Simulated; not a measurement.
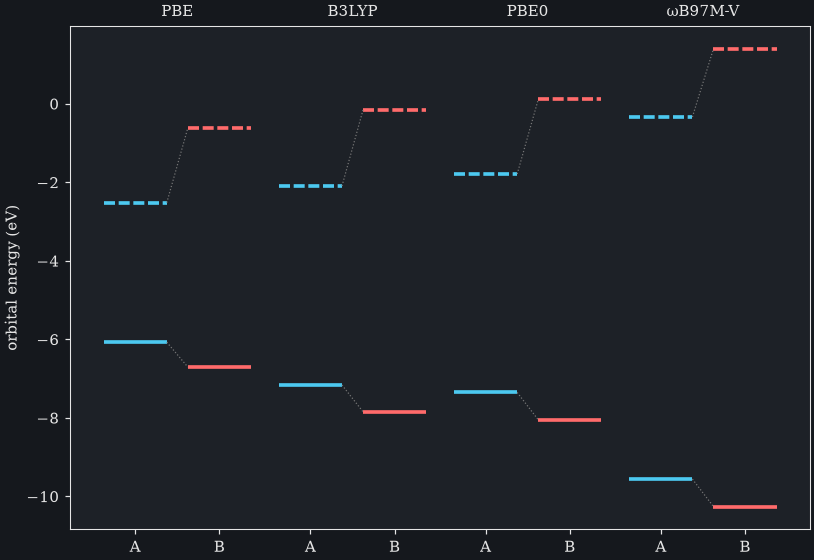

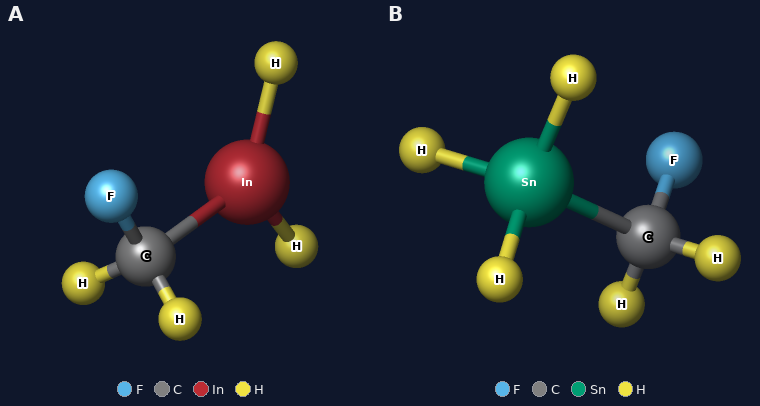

One change: A, CH₄FIn (SMILES F[CH2][InH2]), becomes B, CH₅FSn (SMILES F[CH2][SnH3]). InH₂ on C is replaced by SnH₃. HOMO (solid) and LUMO (dashed) computed in def2-TZVPP at PBE0-D4/def2-TZVP geometries, both minima by their frequencies, gas phase. Empty levels above zero depend strongly on the basis.

**What does the change do to HOMO and LUMO?**

PBE: the HOMO falls by 0.63 eV, the LUMO rises by 1.90 eV, and the separation goes from 3.55 to 6.09 eV. B3LYP: the HOMO falls by 0.68 eV, the LUMO rises by 1.93 eV, and the separation goes from 5.07 to 7.68 eV. PBE0: the HOMO falls by 0.70 eV, the LUMO rises by 1.90 eV, and the separation goes from 5.56 to 8.16 eV. ωB97M-V: the HOMO falls by 0.70 eV, the LUMO rises by 1.73 eV, and the separation goes from 9.22 to 11.66 eV.

**Do the functionals agree on the effect?**

They agree on the direction for both levels; the HOMO shift lies between −0.70 and −0.63 eV and the LUMO shift between 1.73 and 1.93 eV, while the separations themselves differ by up to 5.7 eV between functionals.

Note: core potentials past krypton; spin-orbit coupling is left out, and with In and Sn it can shift these values.
